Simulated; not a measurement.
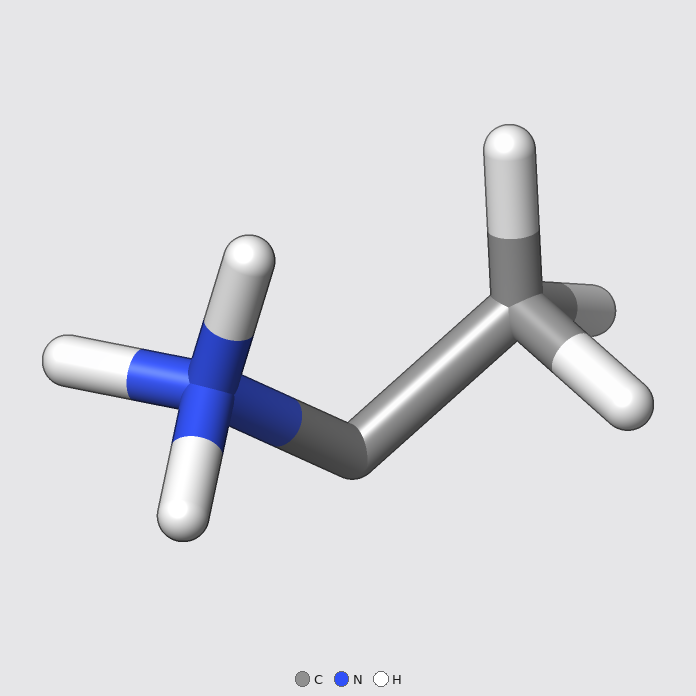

State: charge +1, singlet. The computed structure is the end point of a PBE0-D4/def2-TZVP optimisation. No frequency run is at hand to confirm it as a minimum. Method: RKS PBE0-D4/def2-TZVPP.

Computed properties:

The species is C2H6N(+).
- HOMO energy (Kohn–Sham orbital): −12.78 eV
- LUMO energy (Kohn–Sham orbital): −8.15 eV
- HOMO–LUMO gap: 4.63 eV
- dispersion correction: −6.8 kJ/mol

Timing: the PBE0-D4/def2-TZVPP run behind this (9 atoms in its input) took 1.8 s of wall time on 2 threads of Arm Neoverse V1. The host was shared, and the program was a development build.
